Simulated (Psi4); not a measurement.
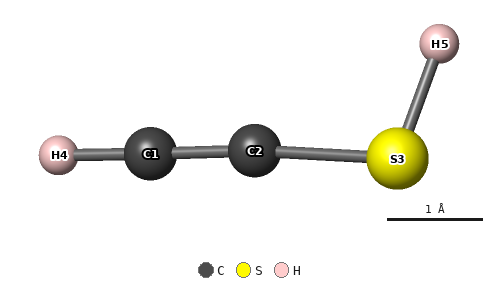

Fig. 1: The input geometry (ball-and-stick view, seen at a tilt; atoms are numbered from 1 in the order of the input).

**Run report: C2H2S (charge −1), single-point calculation**

The run: single-point calculation of C2H2S, charge −1, multiplicity 2. Method and program: OMP2/def2-SVPD, UHF (Psi4 1.11).

The run did not end well. The geometry is that of the parent species in another charge or spin state. The geometry comes from this level: PBE0-D4/def2-TZVP.

Input file (job.py)
```python
import psi4

psi4.set_memory(1600000000)
psi4.set_num_threads(1)
psi4.set_output_file('output.dat', False)

with open('c2h2s.xyz') as f:
    atoms = ''.join(f.readlines()[2:])
mol = psi4.geometry('-1 2\n' + atoms + 'symmetry c1\nno_reorient\nno_com')

options = {'reference': 'uhf', 'puream': True, 'e_convergence': 1e-09, 'd_convergence': 1e-08, 'scf_type': 'pk', 'num_frozen_docc': 7, 'maxiter': 100}
psi4.set_options(options)

e = psi4.energy("omp2/def2-SVPD", molecule=mol)
print('E =', round(e, 9))
```

File c2h2s.xyz
```
5
C2H2S
C     -1.196800    -0.342000     0.001900
C      0.000700    -0.223700     0.026100
S      1.678900    -0.197600     0.083400
H     -2.256800    -0.433400    -0.021800
H      1.823900     1.123100    -0.131000
```

Run on 1 thread of AMD EPYC (Zen 3), 176 GiB of memory available, shared host.

Command:
```bash
python job.py
```

Log
```
Psi4 1.11 release

   => Loading Basis Set <=

    Name: DEF2-SVPD
    Role: ORBITAL
    Keyword: BASIS

         ---------------------------------------------------------
                                   SCF
                              UHF Reference
                        1 Threads,   1525 MiB Core
         ---------------------------------------------------------

  ==> Geometry <==

    Molecular point group: c1
    Full point group: C1

    Geometry (in Angstrom), charge = -1, multiplicity = 2:

       Center              X                  Y                   Z               Mass
    ------------   -----------------  -----------------  -----------------  -----------------
         C           -1.196800000000    -0.342000000000     0.001900000000    12.000000000000
         C            0.000700000000    -0.223700000000     0.026100000000    12.000000000000
         S            1.678900000000    -0.197600000000     0.083400000000    31.972071174400
         H           -2.256800000000    -0.433400000000    -0.021800000000     1.007825032230
         H            1.823900000000     1.123100000000    -0.131000000000     1.007825032230

  Running in c1 symmetry.

  Rotational constants: A =      3.55613  B =      0.14530  C =      0.13960 [cm^-1]
  Rotational constants: A = 106609.94582  B =   4356.10227  C =   4185.23560 [MHz]
  Nuclear repulsion =   78.999381575899974

  Charge       = -1
  Multiplicity = 2
  Electrons    = 31
  Nalpha       = 16
  Nbeta        = 15

  ==> Algorithm <==

  SCF Algorithm Type is PK.
  DIIS enabled.
  MOM disabled.
  Fractional occupation disabled.
  Guess Type is SAD.
  Energy threshold   = 1.00e-09
  Density threshold  = 1.00e-08
  Integral threshold = 1.00e-12

  ==> Primary Basis <==

  Basis Set: DEF2-SVPD
    Blend: DEF2-SVPD
    Number of shells: 35
    Number of basis functions: 83
    Number of Cartesian functions: 89
    Spherical Harmonics?: true
    Max angular momentum: 2

  ==> Integral Setup <==

  Using in-core PK algorithm.
   Calculation information:
      Number of atoms:                   5
      Number of AO shells:              35
      Number of primitives:             61
      Number of atomic orbitals:        89
      Number of basis functions:        83

      Integral cutoff                 1.00e-12
      Number of threads:                 1

  Performing in-core PK
  Using 12155682 doubles for integral storage.
  We computed 192858 shell quartets total.
  Whereas there are 198765 unique shell quartets.

  ==> DiskJK: Disk-Based J/K Matrices <==

    J tasked:                  Yes
    K tasked:                  Yes
    wK tasked:                  No
    Memory [MiB]:             1144
    Schwarz Cutoff:          1E-12

  Minimum eigenvalue in the overlap matrix is 4.0225538575E-05.
  Reciprocal condition number of the overlap matrix is 5.8047753480E-06.
    Using symmetric orthogonalization.

  ==> Pre-Iterations <==

  SCF Guess: Superposition of Atomic Densities via on-the-fly atomic UHF (no occupation information).

   -------------------------
    Irrep   Nso     Nmo
   -------------------------
     A         83      83
   -------------------------
    Total      83      83
   -------------------------

  ==> Iterations <==

                        Total Energy        Delta E     RMS |[F,P]|

   @UHF iter SAD:  -473.55938870048305   -4.73559e+02   0.00000e+00
   @UHF iter   1:  -473.89989156259151   -3.40503e-01   5.75902e-03 ADIIS/DIIS
   @UHF iter   2:  -474.00133049806414   -1.01439e-01   4.01331e-03 ADIIS/DIIS
   @UHF iter   3:  -474.06791565026219   -6.65852e-02   5.23527e-04 ADIIS/DIIS
   @UHF iter   4:  -474.07282108788070   -4.90544e-03   3.44070e-04 ADIIS/DIIS
   @UHF iter   5:  -474.07618036128270   -3.35927e-03   2.82580e-04 ADIIS/DIIS
   @UHF iter   6:  -474.07973317451348   -3.55281e-03   2.83313e-04 ADIIS/DIIS
   @UHF iter   7:  -474.08175902304077   -2.02585e-03   2.87577e-04 ADIIS/DIIS
   @UHF iter   8:  -474.07922487774277    2.53415e-03   2.80427e-04 ADIIS/DIIS
   @UHF iter   9:  -474.07078481447502    8.44006e-03   3.32095e-04 ADIIS/DIIS
[... 81 lines of further cycles ...]
   @UHF iter  91:  -474.06710636219270    2.12594e-10   1.17725e-07 DIIS
   @UHF iter  92:  -474.06710636277717   -5.84464e-10   1.03626e-07 DIIS
   @UHF iter  93:  -474.06710636332326   -5.46095e-10   8.30682e-08 DIIS
   @UHF iter  94:  -474.06710636362629   -3.03032e-10   6.87172e-08 DIIS
   @UHF iter  95:  -474.06710636353245    9.38485e-11   6.08495e-08 DIIS
   @UHF iter  96:  -474.06710636341018    1.22270e-10   5.85961e-08 DIIS
   @UHF iter  97:  -474.06710636339386    1.63141e-11   5.98359e-08 DIIS
   @UHF iter  98:  -474.06710636335390    3.99609e-11   5.24290e-08 DIIS
   @UHF iter  99:  -474.06710636325369    1.00215e-10   4.75203e-08 DIIS
   @UHF iter 100:  -474.06710636319849    5.51950e-11   4.26527e-08 DIIS

PsiException: Could not converge SCF iterations in 100 iterations.

  Failed to converge.
```

Standard output
```
psi4.driver.p4util.exceptions.SCFConvergenceError: Could not converge SCF iterations in 100 iterations.
```

Outcome

| quantity | value |
| --- | --- |
| outcome | not converged |
| wall time | 8.1 s |
| peak memory | 0.27 GiB |

Diagnosis

The run did not converge: “psi4.driver.p4util.exceptions.SCFConvergenceError: Could not converge SCF iterations in 100 iterations.” Its last values are not results.
